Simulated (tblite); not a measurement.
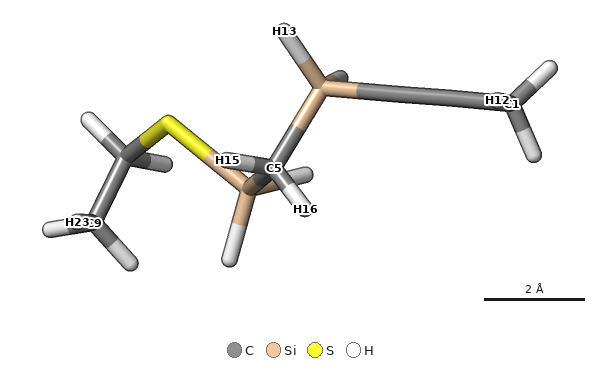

The input geometry (stick view, seen at a tilt; atoms are numbered from 1 in the order of the input). Bond lengths as drawn: C–C 1.20 to 1.52 Å, C–H 1.09 to 1.13 Å, C–S 1.83 Å, C–Si 1.83 to 1.89 Å, H–Si 1.46 to 1.48 Å and S–Si 2.15 Å.

**Geometry relaxation of C6H14SSi2 (part 1 of 4)**

System: C6H14SSi2, SMILES CC#C[SiH2]C[SiH2]SCC.
Method: GFN2-xTB geometry optimisation, gas phase (tblite 0.8.0).

It belongs to a series of runs on one base structure; here: C replaced by Si.

Input
```
{"job": {"kind": "relax", "xc": "GFN2-xTB", "basis": "xTB"}, "charge": 0, "multiplicity": 1}
C      5.803000    -0.034700    -0.096900
C      4.365900     0.311700    -0.183800
C      3.199000     0.586100    -0.223800
Si     1.418100     1.009800    -0.319700
C      0.445200     0.043900     0.983700
Si    -1.034200    -0.678500     0.105100
S     -2.415500     0.950200    -0.179100
C     -4.056000     0.241700    -0.550800
C     -4.536600    -0.505800     0.688200
H      5.911000    -1.136100     0.092500
H      6.323300     0.173400    -1.040200
H      6.188000     0.474800     0.782300
H      1.269900     2.455600    -0.148400
H      0.905000     0.578200    -1.637200
H      0.065700     0.743400     1.783700
H      1.044500    -0.791300     1.393200
H     -1.651100    -1.784300     0.860100
H     -0.612900    -1.169300    -1.216700
H     -3.904400    -0.441600    -1.409300
H     -4.729700     1.075400    -0.828200
H     -4.175900    -1.558300     0.623600
H     -5.641000    -0.491600     0.653100
H     -4.186000    -0.025700     1.620200
```

The first line tells a small driver script what to run in tblite; the rest is the geometry in Å.

Command:
```bash
OMP_NUM_THREADS=1 python <driver script> task.json out
```

Output
```
step      E/eV     max force
  0    -724.50817    1.704
  1    -724.61326    2.517
  2    -724.65568    2.354
  3    -724.72470    0.584
  4    -724.75429    0.359
  5    -724.77502    0.343
  6    -724.78672    0.244
  7    -724.79839    0.219
  8    -724.80895    0.284
  9    -724.82089    0.245
 10    -724.83164    0.191
 11    -724.84069    0.217
 12    -724.84772    0.194
 13    -724.85394    0.206
 14    -724.86035    0.198
 15    -724.86663    0.165
 16    -724.87202    0.176
 17    -724.87672    0.160
 18    -724.88150    0.191
 19    -724.88643    0.195
 20    -724.89070    0.141
 21    -724.89368    0.133
 22    -724.89587    0.127
 23    -724.89830    0.132
 24    -724.90147    0.158
 25    -724.90476    0.139
 26    -724.90723    0.113
 27    -724.90904    0.114
 28    -724.91099    0.133
 29    -724.91353    0.154
 30    -724.91632    0.125
 31    -724.91871    0.118
 32    -724.92075    0.107
 33    -724.92312    0.165
 34    -724.92631    0.183
 35    -724.92961    0.142
 36    -724.93193    0.078
 37    -724.93337    0.071
 38    -724.93472    0.099
 39    -724.93647    0.104
 40    -724.93837    0.082
 41    -724.93978    0.071
 42    -724.94077    0.084
 43    -724.94168    0.086
 44    -724.94326    0.073
 45    -724.94455    0.072
 46    -724.94613    0.076
 47    -724.94757    0.078
 48    -724.94926    0.088
 49    -724.95108    0.092
 50    -724.95272    0.069
 51    -724.95390    0.074
 52    -724.95479    0.061
 53    -724.95548    0.070
 54    -724.95632    0.058
 55    -724.95724    0.060
 56    -724.95812    0.051
 57    -724.95872    0.069
 58    -724.95968    0.067
 59    -724.96053    0.075
 60    -724.96129    0.071
 61    -724.96196    0.065
 62    -724.96276    0.068
 63    -724.96371    0.084
 64    -724.96470    0.079
 65    -724.96552    0.054
 66    -724.96618    0.061
 67    -724.96684    0.071
 68    -724.96741    0.082
 69    -724.96808    0.065
 70    -724.96853    0.032
 71    -724.96871    0.024
 72    -724.96887    0.035
 73    -724.96914    0.049
 74    -724.96946    0.049
 75    -724.96979    0.033
 76    -724.97005    0.036
 77    -724.97027    0.034
 78    -724.97050    0.029
 79    -724.97077    0.036
 80    -724.97106    0.035
 81    -724.97133    0.042
 82    -724.97159    0.047
 83    -724.97190    0.052
 84    -724.97234    0.062
 85    -724.97291    0.057
 86    -724.97348    0.047
 87    -724.97387    0.036
 88    -724.97410    0.029
 89    -724.97427    0.031
 90    -724.97441    0.030
 91    -724.97454    0.026
 92    -724.97466    0.020
 93    -724.97475    0.023
 94    -724.97483    0.019
 95    -724.97491    0.018
 96    -724.97499    0.018
 97    -724.97508    0.023
 98    -724.97519    0.025
 99    -724.97532    0.034
100    -724.97548    0.039
101    -724.97569    0.031
102    -724.97593    0.039
103    -724.97622    0.045
104    -724.97655    0.050
105    -724.97689    0.074
106    -724.97710    0.162
107    -724.97749    0.047
108    -724.97786    0.079
109    -724.97831    0.095
110    -724.97877    0.066
111    -724.97930    0.048
112    -724.97978    0.057
113    -724.98029    0.080
114    -724.98081    0.059
115    -724.98156    0.057
116    -724.98224    0.065
117    -724.98290    0.075
118    -724.98343    0.093
119    -724.98401    0.054
120    -724.98451    0.060
121    -724.98504    0.059
122    -724.98556    0.065
123    -724.98602    0.056
124    -724.98643    0.039
125    -724.98687    0.051
126    -724.98730    0.060
127    -724.98766    0.057
128    -724.98787    0.025
129    -724.98799    0.028
130    -724.98811    0.024
131    -724.98828    0.032
132    -724.98848    0.044
133    -724.98872    0.048
134    -724.98902    0.044
135    -724.98937    0.059
136    -724.98980    0.067
137    -724.99020    0.057
138    -724.99056    0.041
139    -724.99085    0.043
140    -724.99119    0.057
141    -724.99168    0.056
142    -724.99257    0.052
143    -724.99324    0.058
144    -724.99377    0.042
145    -724.99414    0.112
146    -724.99445    0.056
147    -724.99476    0.034
148    -724.99496    0.033
149    -724.99516    0.035
150    -724.99531    0.028
151    -724.99542    0.023
152    -724.99553    0.025
153    -724.99564    0.023
154    -724.99577    0.025
155    -724.99589    0.022
156    -724.99597    0.018
157    -724.99604    0.017
158    -724.99611    0.017
159    -724.99616    0.012
160    -724.99620    0.014
161    -724.99624    0.016
162    -724.99631    0.021
163    -724.99639    0.022
164    -724.99646    0.019
165    -724.99652    0.015
166    -724.99658    0.013
167    -724.99664    0.017
168    -724.99672    0.022
169    -724.99678    0.030
170    -724.99685    0.029
171    -724.99692    0.022
172    -724.99700    0.021
173    -724.99711    0.023
174    -724.99724    0.029
175    -724.99739    0.039
176    -724.99757    0.039
177    -724.99773    0.033
178    -724.99786    0.024
179    -724.99794    0.018
180    -724.99801    0.019
181    -724.99809    0.023
182    -724.99820    0.024
183    -724.99830    0.023
184    -724.99839    0.021
185    -724.99846    0.020
186    -724.99852    0.015
187    -724.99856    0.009
```

Trajectory as extended XYZ (Å, eV, eV/Å), 35 of the 188 frames kept, from step=0 to step=187
```
23
Properties=species:S:1:pos:R:3:forces:R:3 step=0 energy=-724.50817
C     5.8030   -0.0347   -0.0969   -1.0830  -0.9210   0.0710
C     4.3659    0.3117   -0.1838    1.6310  -0.4890  -0.0650
C     3.1990    0.5861   -0.2238   -0.2660   0.0320  -0.0050
Si    1.4181    1.0098   -0.3197    0.0220   0.3570  -0.3230
C     0.4452    0.0439    0.9837   -0.1960   0.3310   0.7850
Si   -1.0342   -0.6785    0.1051   -0.6420  -0.6120  -0.1600
S    -2.4155    0.9502   -0.1791    0.2900   0.4590  -0.0960
C    -4.0560    0.2417   -0.5508    0.3250  -0.3230  -0.0840
C    -4.5366   -0.5058    0.6882   -0.5400  -0.4480  -0.3250
H     5.9110   -1.1361    0.0925   -0.2080   0.8120  -0.1570
H     6.3233    0.1734   -1.0402   -0.1300   0.2680   0.4800
H     6.1880    0.4748    0.7823    0.3600   0.1800  -0.2790
H     1.2699    2.4556   -0.1484   -0.0320   0.0370   0.0170
H     0.9050    0.5782   -1.6372    0.2730   0.2000  -0.0250
H     0.0657    0.7434    1.7837    0.7100  -0.9120  -0.5330
H     1.0445   -0.7913    1.3932   -0.3650   0.6990   0.0940
H    -1.6511   -1.7843    0.8601   -0.0090   0.1880  -0.1140
H    -0.6129   -1.1693   -1.2167   -0.2770  -0.1020   0.1100
H    -3.9044   -0.4416   -1.4093   -0.3310   0.4120   0.3530
H    -4.7297    1.0754   -0.8282    0.5460  -0.3990   0.1590
H    -4.1759   -1.5583    0.6236   -0.3150   0.7860   0.3590
H    -5.6410   -0.4916    0.6531    0.4740  -0.2460   0.3190
H    -4.1860   -0.0257    1.6202   -0.2380  -0.3110  -0.5810
23
Properties=species:S:1:pos:R:3:forces:R:3 step=6 energy=-724.78672
C     5.7809   -0.0586   -0.0841   -0.0100  -0.1100  -0.0050
C     4.3835    0.2866   -0.1927   -0.0840   0.0200   0.0860
C     3.2148    0.5797   -0.2246    0.1500  -0.0430   0.0110
Si    1.4365    1.0294   -0.3313   -0.1190   0.1080  -0.0620
C     0.4258    0.0511    0.9588    0.0770   0.0790   0.2080
Si   -1.0710   -0.6966    0.1003   -0.0300  -0.0630   0.0240
S    -2.3884    0.9805   -0.1920    0.0000  -0.0470  -0.0170
C    -4.0176    0.2287   -0.5392   -0.0590  -0.0660  -0.0880
C    -4.5575   -0.5156    0.6635   -0.0340  -0.1420   0.1080
H     5.8898   -1.1299    0.0903    0.0000   0.0210   0.0120
H     6.3086    0.2030   -0.9961    0.0440   0.0340  -0.1320
H     6.2248    0.4854    0.7448    0.0720   0.0330   0.1070
H     1.2665    2.4716   -0.1448    0.0210   0.0260   0.0210
H     0.9449    0.6078   -1.6525    0.1690   0.1310  -0.0960
H     0.1185    0.6952    1.7852    0.0140   0.0160  -0.1250
H     1.0227   -0.7365    1.4146    0.0280  -0.0480  -0.1110
H    -1.6769   -1.7849    0.8630   -0.1300   0.0510   0.0120
H    -0.6572   -1.1928   -1.2133   -0.2120  -0.1190  -0.0140
H    -3.9276   -0.4239   -1.4050    0.0820  -0.0290  -0.0560
H    -4.6716    1.0534   -0.8101    0.0610   0.1760   0.0340
H    -4.1973   -1.5392    0.6621   -0.0270  -0.1170   0.0420
H    -5.6455   -0.5227    0.6786    0.0150  -0.0320  -0.1030
H    -4.2114   -0.0446    1.5761   -0.0300   0.1200   0.1410
23
Properties=species:S:1:pos:R:3:forces:R:3 step=11 energy=-724.84069
C     5.7904   -0.0624   -0.0792   -0.0440   0.0360   0.0180
C     4.3865    0.2791   -0.1630   -0.0580   0.1070   0.0070
C     3.2194    0.5777   -0.2208    0.0350   0.0220   0.0630
Si    1.4380    1.0560   -0.3435    0.1190  -0.0490   0.0060
C     0.4330    0.0567    0.9503    0.0000  -0.0280  -0.1410
Si   -1.0772   -0.7120    0.1140   -0.0020   0.0110  -0.0260
S    -2.3827    0.9656   -0.2024    0.0300  -0.0540   0.0720
C    -4.0167    0.2089   -0.5375    0.1320   0.0570   0.0560
C    -4.5617   -0.5367    0.6750   -0.0230   0.0770  -0.1140
H     5.8888   -1.1345    0.0939    0.0940   0.0340  -0.0340
H     6.3023    0.2147   -1.0026   -0.0540  -0.0860   0.0220
H     6.2548    0.4813    0.7451   -0.0250  -0.0540   0.0060
H     1.2724    2.4981   -0.1330    0.0230  -0.0310   0.0250
H     1.0251    0.6732   -1.7030    0.0190   0.0670  -0.0070
H     0.1346    0.7058    1.7737   -0.0200  -0.0240  -0.0690
H     1.0359   -0.7366    1.3877    0.0530   0.0090  -0.0600
H    -1.7426   -1.7671    0.8760   -0.0180   0.0610   0.0750
H    -0.7608   -1.2509   -1.2129   -0.0430  -0.0470   0.0530
H    -3.9144   -0.4259   -1.4202   -0.0880   0.0340   0.1170
H    -4.6216    1.0840   -0.7851   -0.1000  -0.1910   0.0250
H    -4.2138   -1.5693    0.7000    0.0610   0.1380   0.0160
H    -5.6492   -0.5516    0.6526   -0.0260   0.0030  -0.0400
H    -4.2454   -0.0269    1.5863   -0.0650  -0.0920  -0.0700
23
Properties=species:S:1:pos:R:3:forces:R:3 step=16 energy=-724.87202
C     5.7915   -0.0607   -0.0707    0.0750  -0.0040   0.0000
C     4.3934    0.2988   -0.1365    0.1220  -0.0940   0.0090
C     3.2263    0.5886   -0.1940   -0.0210   0.0540   0.0380
Si    1.4566    1.0700   -0.3571   -0.0220   0.0160  -0.0320
C     0.4439    0.0503    0.9086   -0.0180  -0.0780  -0.0650
Si   -1.0837   -0.7293    0.1192   -0.0220  -0.0380  -0.0060
S    -2.3674    0.9551   -0.1823   -0.0930   0.1110   0.0190
C    -3.9959    0.2077   -0.5229   -0.1750  -0.0160   0.0110
C    -4.5736   -0.5381    0.6671    0.0210  -0.0100   0.0910
H     5.9120   -1.1318    0.0876   -0.0770  -0.0380   0.0260
H     6.2834    0.2012   -1.0079    0.0160   0.0580   0.0330
H     6.2711    0.4676    0.7537    0.0230   0.0220  -0.0430
H     1.2868    2.5035   -0.1145    0.0130   0.0390   0.0380
H     1.0885    0.7430   -1.7404   -0.0430  -0.0050  -0.0270
H     0.1404    0.6995    1.7310    0.0060  -0.0440  -0.0390
H     1.0616   -0.7336    1.3425    0.0230  -0.0090  -0.0300
H    -1.7913   -1.7306    0.9159    0.0730   0.0240   0.1050
H    -0.8459   -1.3134   -1.2002    0.0500  -0.0480  -0.0150
H    -3.9240   -0.4263   -1.4044    0.0840  -0.0340  -0.0200
H    -4.6249    1.0617   -0.7634   -0.0300   0.0830  -0.0450
H    -4.2008   -1.5567    0.7245    0.0200  -0.0380  -0.0570
H    -5.6607   -0.5692    0.6101    0.0440  -0.0200  -0.0530
H    -4.2923   -0.0302    1.5857   -0.0670   0.0680   0.0630
23
Properties=species:S:1:pos:R:3:forces:R:3 step=22 energy=-724.89587
C     5.8049   -0.0659   -0.0628    0.0000  -0.0100   0.0030
C     4.4072    0.2949   -0.1145   -0.0220   0.0370   0.0000
C     3.2462    0.6140   -0.1602   -0.0140   0.0030  -0.0520
Si    1.4759    1.0847   -0.3768   -0.0580   0.0270  -0.0100
C     0.4514    0.0265    0.8505    0.0300   0.0520   0.0220
Si   -1.1077   -0.7409    0.1129    0.0330   0.0210   0.0200
S    -2.3892    0.9647   -0.1577    0.0840   0.0090   0.0050
C    -4.0127    0.2144   -0.5109    0.0090   0.0130  -0.0260
C    -4.5843   -0.5381    0.6742   -0.0660  -0.0190  -0.0080
H     5.9094   -1.1393    0.0917    0.0210  -0.0060   0.0100
H     6.2823    0.2081   -1.0025    0.0420  -0.0160  -0.0250
H     6.2981    0.4641    0.7501    0.0260  -0.0020   0.0430
H     1.3046    2.5141   -0.0850    0.0120  -0.0440  -0.0050
H     1.1182    0.7957   -1.7755    0.0080   0.0020   0.0530
H     0.1477    0.6709    1.6769    0.0240  -0.0180   0.0070
H     1.0877   -0.7422    1.2878   -0.0730  -0.0590  -0.0850
H    -1.7927   -1.6905    0.9936    0.0810   0.0230   0.0150
H    -0.8927   -1.3781   -1.1892   -0.0300   0.0160   0.0310
H    -3.9085   -0.4290   -1.3831   -0.0090   0.0070  -0.0330
H    -4.6475    1.0614   -0.7663    0.0030   0.0240  -0.0300
H    -4.1817   -1.5461    0.7291    0.0130   0.0100   0.0440
H    -5.6633   -0.6002    0.5675   -0.0920  -0.0790   0.0380
H    -4.3581   -0.0163    1.6016   -0.0220   0.0090  -0.0140
23
Properties=species:S:1:pos:R:3:forces:R:3 step=28 energy=-724.91099
C     5.8162   -0.0662   -0.0539   -0.0180  -0.0110   0.0100
C     4.4189    0.3076   -0.1009   -0.0270   0.0390  -0.0400
C     3.2595    0.6333   -0.1661    0.0610  -0.0330  -0.0350
Si    1.4862    1.1006   -0.3895    0.0630   0.0020   0.0080
C     0.4613    0.0217    0.8096    0.0190   0.0160   0.0240
Si   -1.1140   -0.7369    0.1165   -0.0910   0.0680  -0.0180
S    -2.3959    0.9695   -0.1405   -0.1040  -0.0830   0.0080
C    -4.0286    0.2187   -0.5068    0.0600   0.0050  -0.0160
C    -4.6160   -0.5411    0.6719    0.0340   0.0130  -0.0450
H     5.9136   -1.1411    0.0995   -0.0080   0.0060   0.0000
H     6.2956    0.2022   -0.9955    0.0050  -0.0120  -0.0020
H     6.3245    0.4533    0.7575   -0.0190   0.0150   0.0300
H     1.3205    2.5197   -0.0618   -0.0120   0.0130  -0.0100
H     1.1409    0.8355   -1.7918   -0.0130  -0.0050  -0.0080
H     0.1727    0.6451    1.6563    0.0790  -0.0380   0.0610
H     1.0794   -0.7819    1.2033    0.0470  -0.0020   0.0190
H    -1.7489   -1.6498    1.0658    0.0030  -0.0360   0.0220
H    -0.9485   -1.4203   -1.1659   -0.0260   0.0200  -0.0150
H    -3.9004   -0.4216   -1.3799   -0.0590   0.0060   0.0240
H    -4.6513    1.0711   -0.7801   -0.0080  -0.0480   0.0390
H    -4.1663   -1.5279    0.7560    0.0080   0.0150   0.0170
H    -5.6915   -0.6649    0.5501    0.0470   0.0210  -0.0470
H    -4.4328    0.0006    1.5976   -0.0410   0.0280  -0.0230
```

Time and hardware: the GFN2-xTB geometry optimisation behind this (23 atoms in its input) took 2.4 s on one thread of Arm Neoverse V1, with a peak memory of 0.17 GiB. The host was shared with other jobs.
